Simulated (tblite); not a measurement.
**Run report: CHBrCl2, geometry relaxation**

- system: CHBrCl2 (bromodichloromethane), SMILES ClC(Cl)Br
- method: GFN2-xTB geometry optimisation, gas phase (tblite 0.8.0)

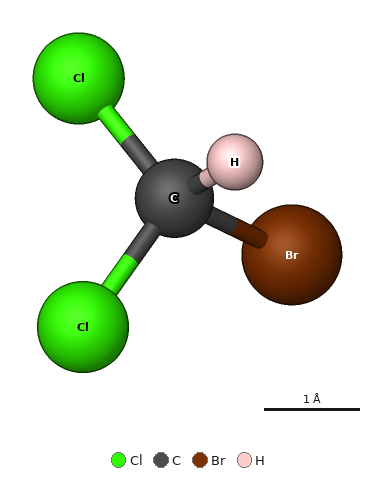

The starting structure (ball-and-stick view, seen at a tilt). Bond lengths as drawn: Br–C 1.95 Å, C–Cl 1.73 to 1.75 Å and C–H 1.18 Å.

## The input
```
{"job": {"xc": "GFN2-xTB", "basis": "xTB", "kind": "relax"}, "charge": 0, "multiplicity": 1}
Cl    -1.229000    -1.097800    -0.515000
C     -0.040800     0.028600     0.100100
Cl    -0.356100     1.625800    -0.472700
Br     1.744200    -0.538000    -0.456100
H     -0.083800    -0.007200     1.275000
```

The first line tells a small driver script what to run in tblite; the rest is the geometry in Å.

Run on 1 CPU thread, shared host.

Launch command:
```bash
OMP_NUM_THREADS=1 python <driver script> task.json out
```

## The program's output
```
step      E/eV     max force
  0    -430.16733    2.043
  1    -430.25340    0.865
  2    -430.26750    0.510
  3    -430.27111    0.314
  4    -430.27964    0.206
  5    -430.28107    0.136
  6    -430.28175    0.084
  7    -430.28200    0.040
  8    -430.28209    0.021
  9    -430.28211    0.020
 10    -430.28213    0.016
 11    -430.28215    0.014
 12    -430.28216    0.008
 13    -430.28216    0.007
 14    -430.28217    0.004
 15    -430.28217    0.003
```

## Trajectory as extended XYZ (Å, eV, eV/Å), 12 frames, from step=0 to step=15
```
5
Properties=species:S:1:pos:R:3:forces:R:3 step=0 energy=-430.16733
Cl   -1.2290   -1.0978   -0.5150   -0.3580  -0.3260  -0.1170
C    -0.0408    0.0286    0.1001    0.1830  -0.4440   1.9860
Cl   -0.3561    1.6258   -0.4727   -0.1510   0.7000  -0.1080
Br    1.7442   -0.5380   -0.4561    0.1260  -0.0440   0.1210
H    -0.0838   -0.0072    1.2750    0.1990   0.1140  -1.8830
5
Properties=species:S:1:pos:R:3:forces:R:3 step=1 energy=-430.25340
Cl   -1.2341   -1.1024   -0.5167   -0.1710  -0.1510   0.0350
C    -0.0382    0.0223    0.1285    0.0860  -0.2180   0.5520
Cl   -0.3583    1.6358   -0.4742   -0.0770   0.3120   0.0730
Br    1.7460   -0.5386   -0.4544    0.0160  -0.0130   0.1900
H    -0.0810   -0.0056    1.2481    0.1460   0.0700  -0.8500
5
Properties=species:S:1:pos:R:3:forces:R:3 step=2 energy=-430.26750
Cl   -1.2382   -1.1061   -0.5160   -0.0680  -0.0570   0.1060
C    -0.0361    0.0171    0.1420    0.0360  -0.0700  -0.5040
Cl   -0.3601    1.6432   -0.4726   -0.0350   0.0930   0.1560
Br    1.7465   -0.5390   -0.4500   -0.0270  -0.0020   0.2050
H    -0.0776   -0.0039    1.2278    0.0950   0.0360   0.0370
5
Properties=species:S:1:pos:R:3:forces:R:3 step=4 energy=-430.27964
Cl   -1.2462   -1.1129   -0.5083   -0.0470  -0.0390   0.0130
C    -0.0329    0.0098    0.1183   -0.0600   0.0780   0.0810
Cl   -0.3639    1.6545   -0.4604   -0.0170  -0.0080   0.0560
Br    1.7457   -0.5397   -0.4327    0.0690  -0.0350   0.0490
H    -0.0682   -0.0003    1.2143    0.0540   0.0040  -0.1990
5
Properties=species:S:1:pos:R:3:forces:R:3 step=5 energy=-430.28107
Cl   -1.2492   -1.1155   -0.5060   -0.0240  -0.0160   0.0000
C    -0.0330    0.0089    0.1137   -0.0700   0.0960   0.0660
Cl   -0.3652    1.6577   -0.4562   -0.0120  -0.0360   0.0300
Br    1.7466   -0.5405   -0.4272    0.0760  -0.0370   0.0110
H    -0.0648    0.0008    1.2069    0.0300  -0.0060  -0.1060
5
Properties=species:S:1:pos:R:3:forces:R:3 step=6 energy=-430.28175
Cl   -1.2512   -1.1170   -0.5048   -0.0060   0.0040  -0.0030
C    -0.0342    0.0101    0.1118   -0.0500   0.0670   0.0020
Cl   -0.3661    1.6587   -0.4535   -0.0140  -0.0320   0.0090
Br    1.7485   -0.5416   -0.4241    0.0570  -0.0300  -0.0040
H    -0.0624    0.0012    1.2018    0.0120  -0.0090  -0.0030
5
Properties=species:S:1:pos:R:3:forces:R:3 step=8 energy=-430.28209
Cl   -1.2519   -1.1172   -0.5046    0.0010   0.0140  -0.0020
C    -0.0367    0.0133    0.1112    0.0010  -0.0030  -0.0110
Cl   -0.3671    1.6576   -0.4524   -0.0190   0.0060  -0.0070
Br    1.7515   -0.5433   -0.4234    0.0130  -0.0120   0.0010
H    -0.0613    0.0009    1.2004    0.0030  -0.0040   0.0200
5
Properties=species:S:1:pos:R:3:forces:R:3 step=9 energy=-430.28211
Cl   -1.2519   -1.1168   -0.5047    0.0000   0.0120  -0.0020
C    -0.0369    0.0137    0.1112    0.0080  -0.0090   0.0000
Cl   -0.3675    1.6574   -0.4526   -0.0170   0.0080  -0.0070
Br    1.7521   -0.5436   -0.4235    0.0050  -0.0080   0.0040
H    -0.0612    0.0007    1.2009    0.0040  -0.0030   0.0060
5
Properties=species:S:1:pos:R:3:forces:R:3 step=10 energy=-430.28213
Cl   -1.2518   -1.1163   -0.5049    0.0000   0.0090  -0.0020
C    -0.0370    0.0138    0.1112    0.0110  -0.0080   0.0080
Cl   -0.3682    1.6575   -0.4528   -0.0130   0.0040  -0.0040
Br    1.7526   -0.5441   -0.4235   -0.0020  -0.0040   0.0050
H    -0.0611    0.0006    1.2013    0.0050  -0.0010  -0.0070
5
Properties=species:S:1:pos:R:3:forces:R:3 step=12 energy=-430.28216
Cl   -1.2520   -1.1153   -0.5051    0.0000   0.0030  -0.0020
C    -0.0365    0.0135    0.1112    0.0060   0.0020   0.0040
Cl   -0.3698    1.6578   -0.4531   -0.0020  -0.0080   0.0010
Br    1.7532   -0.5450   -0.4230   -0.0070   0.0010   0.0040
H    -0.0605    0.0004    1.2013    0.0040   0.0010  -0.0070
5
Properties=species:S:1:pos:R:3:forces:R:3 step=13 energy=-430.28216
Cl   -1.2520   -1.1151   -0.5051    0.0000   0.0010  -0.0020
C    -0.0362    0.0135    0.1112    0.0020   0.0040   0.0000
Cl   -0.3702    1.6577   -0.4531    0.0000  -0.0070   0.0020
Br    1.7532   -0.5451   -0.4227   -0.0050   0.0010   0.0020
H    -0.0602    0.0003    1.2011    0.0030   0.0010  -0.0010
5
Properties=species:S:1:pos:R:3:forces:R:3 step=15 energy=-430.28217
Cl   -1.2520   -1.1148   -0.5053    0.0000  -0.0010  -0.0010
C    -0.0360    0.0136    0.1112   -0.0010   0.0000  -0.0010
Cl   -0.3704    1.6574   -0.4531    0.0000  -0.0010   0.0000
Br    1.7529   -0.5452   -0.4225    0.0000   0.0000   0.0000
H    -0.0600    0.0004    1.2010    0.0020   0.0010   0.0020
```

## Results in brief

```tsv
quantity	value
outcome	converged
total energy	−430.2822 eV
peak memory	0.17 GiB
```

The GFN2-xTB geometry optimisation behind this (5 atoms in its input) took 0.14 s of wall time on one thread of Arm Neoverse N1. The machine was shared with other jobs, which can slow a run.
